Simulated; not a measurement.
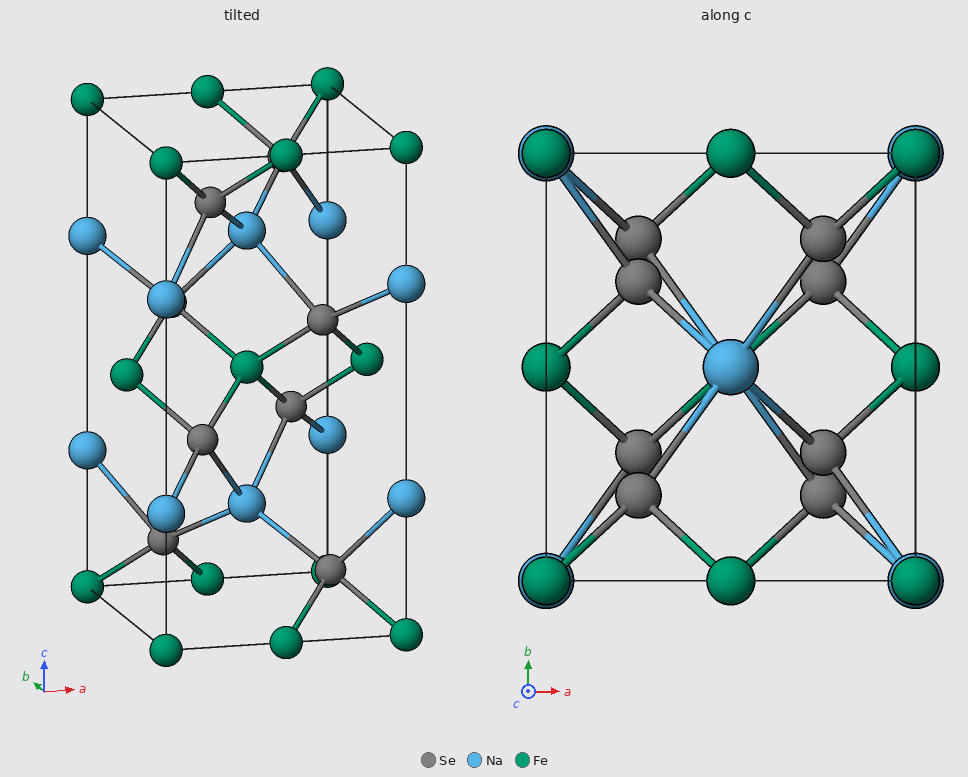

Drawn in the ball-and-stick manner and seen slightly off an axis and along the c axis. The conventional unit cell is outlined; an atom on or near a face, edge or corner is repeated at each equivalent position. Cell: a = 5.56 Å, b = 6.44 Å, c = 11.16 Å, α = 90.00°, β = 90.00°, γ = 90.00°.

The model is a generated cell, made by putting these elements into a known structure type (the compound may or may not exist in this form); its atoms and cell weren't optimised. It was run through an electronic-structure code as a DFT input.

**What structure is drawn here?**

Formula: NaFeSe2. It is body-centred orthorhombic, space group I222 (No. 23). There are 16 atoms in the cell: 4 Na, 4 Fe, 8 Se. Se is coordinated by two Na and two Fe (about 2.6 Å to Na, 2.3 Å to Fe). The Na atoms are each bonded to four Se in a distorted tetrahedral arrangement at about 2.6 Å. Fe is coordinated by four Se in a tetrahedral arrangement at about 2.3 Å. Not all metal-metal contacts are counted. With all bonds counted the structure is a three-dimensional framework. Leaving out the bonds to Na, what remains is FeSe2 chains along [100].

The calculation used DFT, PAW plane waves, HSE06, with E_cut = 420 eV, k-points about 0.56 Å⁻¹ apart, Methfessel-Paxton smearing of 0.02 eV, no spin polarisation (a spin-restricted run, not always the ground state).

**Metal, semiconductor or insulator?**

A semiconductor at this level, with a gap of 0.47 eV on the k-mesh.

**What are the atomic charges by Bader's partition?**

Na +0.82 e; Fe +0.71 e; Se -0.79 to -0.75 e.

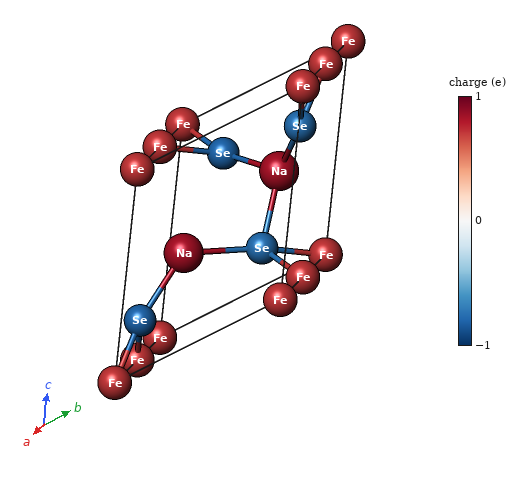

The atoms coloured by those charges. The run's cell of 8 atoms is drawn, so axes and origin can differ from the first picture.

**Can this geometry be taken as optimised?**

No. The largest force is 1.16 eV/Å, on Se. The pressure is 3.0 GPa, so the cell would expand.

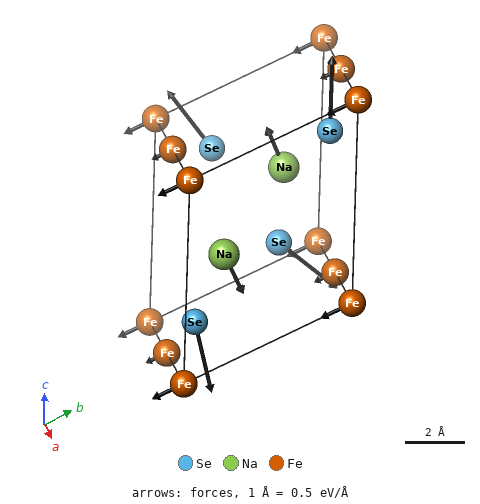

The forces as arrows. The run's cell of 8 atoms is drawn, so axes and origin can differ from the first picture.

Timing: the run behind this (8 atoms in its input) took 3.7 min of wall time on 2 threads (processor not recorded). The program was a development build.
